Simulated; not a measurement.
## Run report: AlN2H6F, molecular dynamics (part 1 of 5)

AlN2H6F, computed with RKS PBE0-D4/6-31G*.

It belongs to a series of runs on one base structure; here: dynamics from the highest image of the converged band. Figures and captions count atoms from 1; the log counts them from 0 in places.

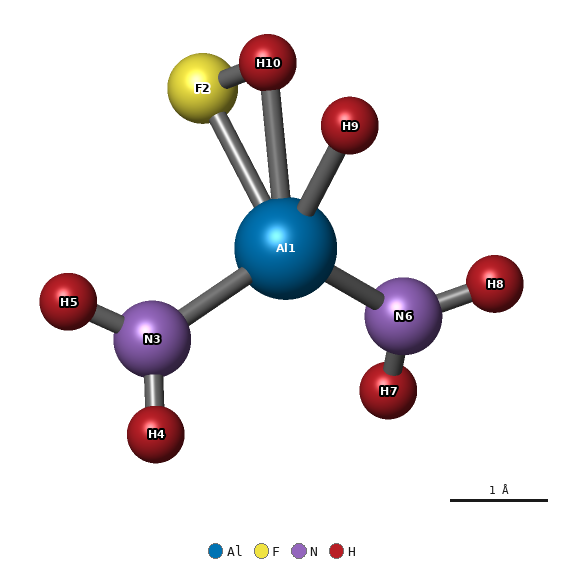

Fig. 1: The structure as given in the input (ball-and-stick view, seen at a tilt; atoms are numbered from 1 in the order of the input). Sticks mark near contacts. Bond lengths as drawn: Al–F 1.99 Å, Al–H 1.69 to 1.94 Å, Al–N 1.78 Å, F–H 1.02 Å and H–N 1.01 Å.

**Summary**

| quantity | value |
| --- | --- |
| outcome | finished |
| mean temperature over the second half | 1175 K |
| trajectory | 200 steps, 100 fs |
| ensemble | nve |
| temperature in the input | 300.0 K |
| time step | 0.5 fs |
| potential energy (last step) | −12384.4197 eV |
| mean-field energy (last step) | −12384.3139 eV |
| largest force (length of the vector) (last step) | 3.090 eV/Å |
| hardware | 1 thread of Arm Neoverse V1, 24 GiB of memory available, shared host |
| wall time | 11 min |
| peak memory | 0.17 GiB |

**Remarks**

So short a trajectory is not equilibrated.

**The input**
```yaml
crystal:
  periodic: [false, false, false]
  atoms:
    - { symbol: Al, position_ang: [0.004775, 0.50539, -0.238702] }
    - { symbol: F, position_ang: [0.210465, 0.332233, 1.728058] }
    - { symbol: "N", position_ang: [1.559445, -0.117367, -0.841351] }
    - { symbol: H, position_ang: [1.728195, -0.37896, -1.801594] }
    - { symbol: H, position_ang: [2.425736, -0.109394, -0.322906] }
    - { symbol: "N", position_ang: [-1.545687, -0.052621, -0.903154] }
    - { symbol: H, position_ang: [-1.701373, -0.949038, -1.341045] }
    - { symbol: H, position_ang: [-2.400967, 0.482972, -0.872818] }
    - { symbol: H, position_ang: [-0.163589, 2.054358, 0.411816] }
    - { symbol: H, position_ang: [0.028803, 1.315429, 1.522895] }
basis:
  gaussian: { orbitals: "6-31G*" }
hamiltonian:
  xc: pbe0
  dispersion: d4
md:
  timestep: 0.5
  n_steps: 200
  ensemble: nve
  temperature: 300.0
  initial_velocities: maxwell_boltzmann
  seed: 2555
```

Run as:
```bash
dft run input.yaml --threads 1 --pin off --max-ram 2048MiB --backend cpu --events-out ev --progress --plain --runs-dir out
```

**Output**
```
Engine: dft, aarch64-unknown-linux-gnu
Functional definition: PBE0
  parameter a = 0.25
  parameter kappa = 0.804
  parameter beta = 0.06672455060314922
  exchange = (1 - a)*pbe_x(kappa = kappa, mu = beta*pi^2/3) + a*exact_x
  correlation = pbe_c(beta = beta)
828 factors; integrals over basis functions are off by at most 4.1e-4 eV
mean field evaluation 1: about -12371.8178 eV, gradient 7.7e1 eV
mean field evaluation 2: about -12357.9136 eV, gradient 1.1e2 eV
mean field evaluation 4: about -12383.1530 eV, gradient 4.0e0 eV
mean field evaluation 8: about -12383.1922 eV, gradient 2.8e-2 eV
mean field -12383.19223578 eV, -455.0739210357 hartree, gradient 6.5e-5 eV, S^2 0.000000; 0 other end points of the search recorded, 0 dependent functions left out
the calculation of the forces begins
reference -12383.19227077 eV, -455.0739223215 hartree; 21, 21 occupied and 55, 55 virtual orbitals, 828 factors
md step     0: t =     0.00 fs  T =   300.0 K  F+E_penalty+E_count = -12383.31855516 eV  E_kin = 0.310224 eV  conserved = -12383.00833116 eV  (23 SCF iters)
these checks for a lower state are left out or cut short: starts, cluster_reference, orbital_swaps, neighbouring_geometries, increment
828 factors; integrals over basis functions are off by at most 4.0e-4 eV
mean field evaluation 16: about -12383.1666 eV, gradient 3.8e-3 eV
mean field -12383.18263563 eV, -455.0735682366 hartree, gradient 5.4e-6 eV, S^2 0.000000; 0 other end points of the search recorded, 0 dependent functions left out
the calculation of the forces begins
reference -12383.18267061 eV, -455.0735695223 hartree; 21, 21 occupied and 55, 55 virtual orbitals, 828 factors
md step     1: t =     0.50 fs  T =   291.0 K  F+E_penalty+E_count = -12383.30905332 eV  E_kin = 0.300933 eV  conserved = -12383.00812019 eV  (27 SCF iters)
[... from here on the SCF iterations and repeated set-up lines of each step are left out, up to the last step ...]
md step     2: t =     1.00 fs  T =   267.4 K  F+E_penalty+E_count = -12383.28402744 eV  E_kin = 0.276549 eV  conserved = -12383.00747798 eV  (27 SCF iters)
md step     3: t =     1.50 fs  T =   238.7 K  F+E_penalty+E_count = -12383.25351748 eV  E_kin = 0.246818 eV  conserved = -12383.00669984 eV  (27 SCF iters)
md step     4: t =     2.00 fs  T =   215.9 K  F+E_penalty+E_count = -12383.22950152 eV  E_kin = 0.223292 eV  conserved = -12383.00620968 eV  (28 SCF iters)
md step     5: t =     2.50 fs  T =   206.2 K  F+E_penalty+E_count = -12383.21948447 eV  E_kin = 0.213204 eV  conserved = -12383.00628092 eV  (28 SCF iters)
md step     6: t =     3.00 fs  T =   208.5 K  F+E_penalty+E_count = -12383.22241961 eV  E_kin = 0.215591 eV  conserved = -12383.00682856 eV  (28 SCF iters)
md step     7: t =     3.50 fs  T =   215.1 K  F+E_penalty+E_count = -12383.22994439 eV  E_kin = 0.222456 eV  conserved = -12383.00748827 eV  (28 SCF iters)
md step     8: t =     4.00 fs  T =   216.5 K  F+E_penalty+E_count = -12383.23181699 eV  E_kin = 0.223925 eV  conserved = -12383.00789202 eV  (28 SCF iters)
md step     9: t =     4.50 fs  T =   206.6 K  F+E_penalty+E_count = -12383.22156585 eV  E_kin = 0.213693 eV  conserved = -12383.00787333 eV  (27 SCF iters)
md step    10: t =     5.00 fs  T =   185.4 K  F+E_penalty+E_count = -12383.19922633 eV  E_kin = 0.191743 eV  conserved = -12383.00748333 eV  (27 SCF iters)
md step    11: t =     5.50 fs  T =   158.4 K  F+E_penalty+E_count = -12383.17070481 eV  E_kin = 0.163799 eV  conserved = -12383.00690580 eV  (27 SCF iters)
md step    12: t =     6.00 fs  T =   134.0 K  F+E_penalty+E_count = -12383.14495260 eV  E_kin = 0.138583 eV  conserved = -12383.00636953 eV  (29 SCF iters)
md step    13: t =     6.50 fs  T =   120.2 K  F+E_penalty+E_count = -12383.13034094 eV  E_kin = 0.124262 eV  conserved = -12383.00607896 eV  (29 SCF iters)
md step    14: t =     7.00 fs  T =   121.1 K  F+E_penalty+E_count = -12383.13140831 eV  E_kin = 0.125258 eV  conserved = -12383.00615076 eV  (27 SCF iters)
md step    15: t =     7.50 fs  T =   135.8 K  F+E_penalty+E_count = -12383.14702169 eV  E_kin = 0.140455 eV  conserved = -12383.00656701 eV  (29 SCF iters)
md step    16: t =     8.00 fs  T =   158.1 K  F+E_penalty+E_count = -12383.17067184 eV  E_kin = 0.163497 eV  conserved = -12383.00717527 eV  (24 SCF iters)
md step    17: t =     8.50 fs  T =   179.0 K  F+E_penalty+E_count = -12383.19288896 eV  E_kin = 0.185149 eV  conserved = -12383.00774014 eV  (29 SCF iters)
md step    18: t =     9.00 fs  T =   190.4 K  F+E_penalty+E_count = -12383.20496110 eV  E_kin = 0.196938 eV  conserved = -12383.00802324 eV  (29 SCF iters)
md step    19: t =     9.50 fs  T =   188.4 K  F+E_penalty+E_count = -12383.20265785 eV  E_kin = 0.194782 eV  conserved = -12383.00787601 eV  (28 SCF iters)
md step    20: t =    10.00 fs  T =   175.2 K  F+E_penalty+E_count = -12383.18845786 eV  E_kin = 0.181123 eV  conserved = -12383.00733440 eV  (29 SCF iters)
md step    21: t =    10.50 fs  T =   158.8 K  F+E_penalty+E_count = -12383.17085452 eV  E_kin = 0.164196 eV  conserved = -12383.00665872 eV  (29 SCF iters)
md step    22: t =    11.00 fs  T =   149.0 K  F+E_penalty+E_count = -12383.16026798 eV  E_kin = 0.154037 eV  conserved = -12383.00623105 eV  (29 SCF iters)
md step    23: t =    11.50 fs  T =   151.8 K  F+E_penalty+E_count = -12383.16326185 eV  E_kin = 0.156953 eV  conserved = -12383.00630851 eV  (29 SCF iters)
md step    24: t =    12.00 fs  T =   166.2 K  F+E_penalty+E_count = -12383.17870386 eV  E_kin = 0.171874 eV  conserved = -12383.00682979 eV  (28 SCF iters)
md step    25: t =    12.50 fs  T =   184.9 K  F+E_penalty+E_count = -12383.19865654 eV  E_kin = 0.191187 eV  conserved = -12383.00746948 eV  (29 SCF iters)
md step    26: t =    13.00 fs  T =   198.6 K  F+E_penalty+E_count = -12383.21323464 eV  E_kin = 0.205355 eV  conserved = -12383.00787977 eV  (28 SCF iters)
md step    27: t =    13.50 fs  T =   201.2 K  F+E_penalty+E_count = -12383.21593035 eV  E_kin = 0.208043 eV  conserved = -12383.00788764 eV  (28 SCF iters)
md step    28: t =    14.00 fs  T =   192.3 K  F+E_penalty+E_count = -12383.20641450 eV  E_kin = 0.198887 eV  conserved = -12383.00752778 eV  (27 SCF iters)
md step    29: t =    14.50 fs  T =   177.1 K  F+E_penalty+E_count = -12383.19014285 eV  E_kin = 0.183171 eV  conserved = -12383.00697172 eV  (28 SCF iters)
md step    30: t =    15.00 fs  T =   163.7 K  F+E_penalty+E_count = -12383.17573068 eV  E_kin = 0.169288 eV  conserved = -12383.00644239 eV  (29 SCF iters)
md step    31: t =    15.50 fs  T =   159.8 K  F+E_penalty+E_count = -12383.17143602 eV  E_kin = 0.165295 eV  conserved = -12383.00614089 eV  (23 SCF iters)
md step    32: t =    16.00 fs  T =   170.0 K  F+E_penalty+E_count = -12383.18197463 eV  E_kin = 0.175794 eV  conserved = -12383.00618074 eV  (24 SCF iters)
md step    33: t =    16.50 fs  T =   193.6 K  F+E_penalty+E_count = -12383.20672389 eV  E_kin = 0.200177 eV  conserved = -12383.00654709 eV  (29 SCF iters, 3 dispersion substeps)
md step    34: t =    17.00 fs  T =   225.2 K  F+E_penalty+E_count = -12383.23995530 eV  E_kin = 0.232852 eV  conserved = -12383.00710285 eV  (26 SCF iters, 3 dispersion substeps)
md step    35: t =    17.50 fs  T =   256.6 K  F+E_penalty+E_count = -12383.27301356 eV  E_kin = 0.265379 eV  conserved = -12383.00763478 eV  (27 SCF iters, 3 dispersion substeps)
md step    36: t =    18.00 fs  T =   280.2 K  F+E_penalty+E_count = -12383.29770931 eV  E_kin = 0.289791 eV  conserved = -12383.00791811 eV  (28 SCF iters, 3 dispersion substeps)
md step    37: t =    18.50 fs  T =   292.1 K  F+E_penalty+E_count = -12383.30986145 eV  E_kin = 0.302070 eV  conserved = -12383.00779186 eV  (27 SCF iters, 3 dispersion substeps)
md step    38: t =    19.00 fs  T =   294.4 K  F+E_penalty+E_count = -12383.31173179 eV  E_kin = 0.304480 eV  conserved = -12383.00725140 eV  (28 SCF iters, 3 dispersion substeps)
md step    39: t =    19.50 fs  T =   295.3 K  F+E_penalty+E_count = -12383.31192913 eV  E_kin = 0.305414 eV  conserved = -12383.00651529 eV  (29 SCF iters, 3 dispersion substeps)
md step    40: t =    20.00 fs  T =   305.5 K  F+E_penalty+E_count = -12383.32189785 eV  E_kin = 0.315930 eV  conserved = -12383.00596816 eV  (29 SCF iters, 3 dispersion substeps)
md step    41: t =    20.50 fs  T =   332.8 K  F+E_penalty+E_count = -12383.35005625 eV  E_kin = 0.344126 eV  conserved = -12383.00593038 eV  (29 SCF iters, 3 dispersion substeps)
md step    42: t =    21.00 fs  T =   377.7 K  F+E_penalty+E_count = -12383.39703231 eV  E_kin = 0.390613 eV  conserved = -12383.00641977 eV  (29 SCF iters, 3 dispersion substeps)
md step    43: t =    21.50 fs  T =   433.5 K  F+E_penalty+E_count = -12383.45541147 eV  E_kin = 0.448261 eV  conserved = -12383.00715050 eV  (29 SCF iters, 3 dispersion substeps)
md step    44: t =    22.00 fs  T =   489.6 K  F+E_penalty+E_count = -12383.51403212 eV  E_kin = 0.506266 eV  conserved = -12383.00776569 eV  (28 SCF iters, 3 dispersion substeps)
md step    45: t =    22.50 fs  T =   537.1 K  F+E_penalty+E_count = -12383.56347805 eV  E_kin = 0.555416 eV  conserved = -12383.00806243 eV  (28 SCF iters, 3 dispersion substeps)
md step    46: t =    23.00 fs  T =   571.9 K  F+E_penalty+E_count = -12383.59942323 eV  E_kin = 0.591394 eV  conserved = -12383.00802910 eV  (28 SCF iters, 3 dispersion substeps)
md step    47: t =    23.50 fs  T =   595.1 K  F+E_penalty+E_count = -12383.62309451 eV  E_kin = 0.615358 eV  conserved = -12383.00773632 eV  (28 SCF iters, 3 dispersion substeps)
md step    48: t =    24.00 fs  T =   612.2 K  F+E_penalty+E_count = -12383.64026592 eV  E_kin = 0.633033 eV  conserved = -12383.00723300 eV  (27 SCF iters, 3 dispersion substeps)
md step    49: t =    24.50 fs  T =   632.1 K  F+E_penalty+E_count = -12383.66022504 eV  E_kin = 0.653650 eV  conserved = -12383.00657454 eV  (28 SCF iters, 3 dispersion substeps)
md step    50: t =    25.00 fs  T =   665.6 K  F+E_penalty+E_count = -12383.69429625 eV  E_kin = 0.688299 eV  conserved = -12383.00599687 eV  (27 SCF iters, 3 dispersion substeps)
md step    51: t =    25.50 fs  T =   721.2 K  F+E_penalty+E_count = -12383.75170726 eV  E_kin = 0.745739 eV  conserved = -12383.00596801 eV  (28 SCF iters, 3 dispersion substeps)
md step    52: t =    26.00 fs  T =   798.6 K  F+E_penalty+E_count = -12383.83265451 eV  E_kin = 0.825865 eV  conserved = -12383.00678938 eV  (28 SCF iters, 3 dispersion substeps)
md step    53: t =    26.50 fs  T =   886.1 K  F+E_penalty+E_count = -12383.92438561 eV  E_kin = 0.916276 eV  conserved = -12383.00810912 eV  (25 SCF iters, 3 dispersion substeps)
md step    54: t =    27.00 fs  T =   964.7 K  F+E_penalty+E_count = -12384.00670647 eV  E_kin = 0.997586 eV  conserved = -12383.00912050 eV  (27 SCF iters, 3 dispersion substeps)
md step    55: t =    27.50 fs  T =  1020.0 K  F+E_penalty+E_count = -12384.06398075 eV  E_kin = 1.054733 eV  conserved = -12383.00924760 eV  (28 SCF iters, 3 dispersion substeps)
md step    56: t =    28.00 fs  T =  1049.7 K  F+E_penalty+E_count = -12384.09395204 eV  E_kin = 1.085453 eV  conserved = -12383.00849898 eV  (27 SCF iters, 3 dispersion substeps)
md step    57: t =    28.50 fs  T =  1064.3 K  F+E_penalty+E_count = -12384.10788390 eV  E_kin = 1.100540 eV  conserved = -12383.00734373 eV  (27 SCF iters, 3 dispersion substeps)
md step    58: t =    29.00 fs  T =  1080.2 K  F+E_penalty+E_count = -12384.12345641 eV  E_kin = 1.117045 eV  conserved = -12383.00641115 eV  (28 SCF iters, 3 dispersion substeps)
md step    59: t =    29.50 fs  T =  1111.0 K  F+E_penalty+E_count = -12384.15502424 eV  E_kin = 1.148862 eV  conserved = -12383.00616193 eV  (28 SCF iters, 3 dispersion substeps)
md step    60: t =    30.00 fs  T =  1160.2 K  F+E_penalty+E_count = -12384.20645636 eV  E_kin = 1.199787 eV  conserved = -12383.00666958 eV  (28 SCF iters, 3 dispersion substeps)
md step    61: t =    30.50 fs  T =  1220.7 K  F+E_penalty+E_count = -12384.26998901 eV  E_kin = 1.262323 eV  conserved = -12383.00766598 eV  (27 SCF iters, 3 dispersion substeps)
md step    62: t =    31.00 fs  T =  1278.0 K  F+E_penalty+E_count = -12384.33028336 eV  E_kin = 1.321527 eV  conserved = -12383.00875598 eV  (27 SCF iters, 3 dispersion substeps)
md step    63: t =    31.50 fs  T =  1316.2 K  F+E_penalty+E_count = -12384.37055970 eV  E_kin = 1.361018 eV  conserved = -12383.00954176 eV  (28 SCF iters, 3 dispersion substeps)
md step    64: t =    32.00 fs  T =  1324.3 K  F+E_penalty+E_count = -12384.37909259 eV  E_kin = 1.369474 eV  conserved = -12383.00961848 eV  (28 SCF iters, 3 dispersion substeps)
md step    65: t =    32.50 fs  T =  1302.6 K  F+E_penalty+E_count = -12384.35564956 eV  E_kin = 1.346956 eV  conserved = -12383.00869370 eV  (27 SCF iters, 3 dispersion substeps)
md step    66: t =    33.00 fs  T =  1265.2 K  F+E_penalty+E_count = -12384.31537103 eV  E_kin = 1.308321 eV  conserved = -12383.00704992 eV  (28 SCF iters, 3 dispersion substeps)
md step    67: t =    33.50 fs  T =  1235.6 K  F+E_penalty+E_count = -12384.28349972 eV  E_kin = 1.277675 eV  conserved = -12383.00582445 eV  (27 SCF iters, 3 dispersion substeps)
md step    68: t =    34.00 fs  T =  1230.3 K  F+E_penalty+E_count = -12384.27835915 eV  E_kin = 1.272279 eV  conserved = -12383.00607990 eV  (28 SCF iters, 3 dispersion substeps)
md step    69: t =    34.50 fs  T =  1246.4 K  F+E_penalty+E_count = -12384.29634827 eV  E_kin = 1.288854 eV  conserved = -12383.00749420 eV  (28 SCF iters, 3 dispersion substeps)
md step    70: t =    35.00 fs  T =  1264.5 K  F+E_penalty+E_count = -12384.31641743 eV  E_kin = 1.307609 eV  conserved = -12383.00880859 eV  (27 SCF iters, 3 dispersion substeps)
md step    71: t =    35.50 fs  T =  1265.8 K  F+E_penalty+E_count = -12384.31816770 eV  E_kin = 1.308922 eV  conserved = -12383.00924565 eV  (27 SCF iters, 3 dispersion substeps)
md step    72: t =    36.00 fs  T =  1242.9 K  F+E_penalty+E_count = -12384.29414057 eV  E_kin = 1.285303 eV  conserved = -12383.00883780 eV  (25 SCF iters, 3 dispersion substeps)
md step    73: t =    36.50 fs  T =  1201.4 K  F+E_penalty+E_count = -12384.25029814 eV  E_kin = 1.242368 eV  conserved = -12383.00792982 eV  (27 SCF iters, 3 dispersion substeps)
md step    74: t =    37.00 fs  T =  1154.7 K  F+E_penalty+E_count = -12384.20086716 eV  E_kin = 1.194002 eV  conserved = -12383.00686531 eV  (28 SCF iters, 3 dispersion substeps)
md step    75: t =    37.50 fs  T =  1118.4 K  F+E_penalty+E_count = -12384.16255107 eV  E_kin = 1.156557 eV  conserved = -12383.00599407 eV  (27 SCF iters, 3 dispersion substeps)
md step    76: t =    38.00 fs  T =  1105.5 K  F+E_penalty+E_count = -12384.14886379 eV  E_kin = 1.143161 eV  conserved = -12383.00570274 eV  (27 SCF iters, 3 dispersion substeps)
md step    77: t =    38.50 fs  T =  1119.8 K  F+E_penalty+E_count = -12384.16424699 eV  E_kin = 1.157999 eV  conserved = -12383.00624844 eV  (28 SCF iters, 3 dispersion substeps)
md step    78: t =    39.00 fs  T =  1153.5 K  F+E_penalty+E_count = -12384.20025228 eV  E_kin = 1.192783 eV  conserved = -12383.00746884 eV  (28 SCF iters, 3 dispersion substeps)
md step    79: t =    39.50 fs  T =  1189.1 K  F+E_penalty+E_count = -12384.23831013 eV  E_kin = 1.229616 eV  conserved = -12383.00869459 eV  (27 SCF iters, 3 dispersion substeps)
md step    80: t =    40.00 fs  T =  1210.0 K  F+E_penalty+E_count = -12384.26025468 eV  E_kin = 1.251199 eV  conserved = -12383.00905540 eV  (27 SCF iters, 3 dispersion substeps)
md step    81: t =    40.50 fs  T =  1211.8 K  F+E_penalty+E_count = -12384.26130640 eV  E_kin = 1.253134 eV  conserved = -12383.00817216 eV  (28 SCF iters, 3 dispersion substeps)
md step    82: t =    41.00 fs  T =  1207.0 K  F+E_penalty+E_count = -12384.25496548 eV  E_kin = 1.248168 eV  conserved = -12383.00679705 eV  (27 SCF iters, 3 dispersion substeps)
md step    83: t =    41.50 fs  T =  1213.9 K  F+E_penalty+E_count = -12384.26151493 eV  E_kin = 1.255242 eV  conserved = -12383.00627279 eV  (28 SCF iters, 3 dispersion substeps)
md step    84: t =    42.00 fs  T =  1239.8 K  F+E_penalty+E_count = -12384.28892505 eV  E_kin = 1.282006 eV  conserved = -12383.00691881 eV  (28 SCF iters, 3 dispersion substeps)
md step    85: t =    42.50 fs  T =  1276.8 K  F+E_penalty+E_count = -12384.32806370 eV  E_kin = 1.320270 eV  conserved = -12383.00779338 eV  (29 SCF iters, 3 dispersion substeps)
md step    86: t =    43.00 fs  T =  1312.7 K  F+E_penalty+E_count = -12384.36556601 eV  E_kin = 1.357444 eV  conserved = -12383.00812200 eV  (29 SCF iters, 3 dispersion substeps)
md step    87: t =    43.50 fs  T =  1341.8 K  F+E_penalty+E_count = -12384.39546604 eV  E_kin = 1.387504 eV  conserved = -12383.00796243 eV  (29 SCF iters, 3 dispersion substeps)
md step    88: t =    44.00 fs  T =  1365.1 K  F+E_penalty+E_count = -12384.41931052 eV  E_kin = 1.411605 eV  conserved = -12383.00770583 eV  (28 SCF iters, 3 dispersion substeps)
md step    89: t =    44.50 fs  T =  1385.9 K  F+E_penalty+E_count = -12384.44066766 eV  E_kin = 1.433080 eV  conserved = -12383.00758766 eV  (29 SCF iters, 3 dispersion substeps)
md step    90: t =    45.00 fs  T =  1405.8 K  F+E_penalty+E_count = -12384.46131926 eV  E_kin = 1.453707 eV  conserved = -12383.00761252 eV  (25 SCF iters, 3 dispersion substeps)
md step    91: t =    45.50 fs  T =  1424.7 K  F+E_penalty+E_count = -12384.48095889 eV  E_kin = 1.473267 eV  conserved = -12383.00769211 eV  (28 SCF iters, 3 dispersion substeps)
md step    92: t =    46.00 fs  T =  1441.5 K  F+E_penalty+E_count = -12384.49844182 eV  E_kin = 1.490647 eV  conserved = -12383.00779487 eV  (28 SCF iters, 3 dispersion substeps)
md step    93: t =    46.50 fs  T =  1454.6 K  F+E_penalty+E_count = -12384.51216576 eV  E_kin = 1.504208 eV  conserved = -12383.00795801 eV  (28 SCF iters, 3 dispersion substeps)
md step    94: t =    47.00 fs  T =  1461.7 K  F+E_penalty+E_count = -12384.51966637 eV  E_kin = 1.511525 eV  conserved = -12383.00814096 eV  (28 SCF iters, 3 dispersion substeps)
md step    95: t =    47.50 fs  T =  1460.8 K  F+E_penalty+E_count = -12384.51868477 eV  E_kin = 1.510610 eV  conserved = -12383.00807495 eV  (28 SCF iters, 3 dispersion substeps)
md step    96: t =    48.00 fs  T =  1454.1 K  F+E_penalty+E_count = -12384.51118827 eV  E_kin = 1.503691 eV  conserved = -12383.00749769 eV  (28 SCF iters, 3 dispersion substeps)
md step    97: t =    48.50 fs  T =  1450.1 K  F+E_penalty+E_count = -12384.50634036 eV  E_kin = 1.499538 eV  conserved = -12383.00680255 eV  (27 SCF iters, 3 dispersion substeps)
md step    98: t =    49.00 fs  T =  1457.4 K  F+E_penalty+E_count = -12384.51400872 eV  E_kin = 1.507070 eV  conserved = -12383.00693855 eV  (27 SCF iters, 3 dispersion substeps)
md step    99: t =    49.50 fs  T =  1473.4 K  F+E_penalty+E_count = -12384.53160394 eV  E_kin = 1.523569 eV  conserved = -12383.00803450 eV  (27 SCF iters, 3 dispersion substeps)
md step   100: t =    50.00 fs  T =  1483.2 K  F+E_penalty+E_count = -12384.54271869 eV  E_kin = 1.533724 eV  conserved = -12383.00899429 eV  (28 SCF iters, 3 dispersion substeps)
md step   101: t =    50.50 fs  T =  1473.4 K  F+E_penalty+E_count = -12384.53255790 eV  E_kin = 1.523624 eV  conserved = -12383.00893384 eV  (28 SCF iters, 3 dispersion substeps)
```
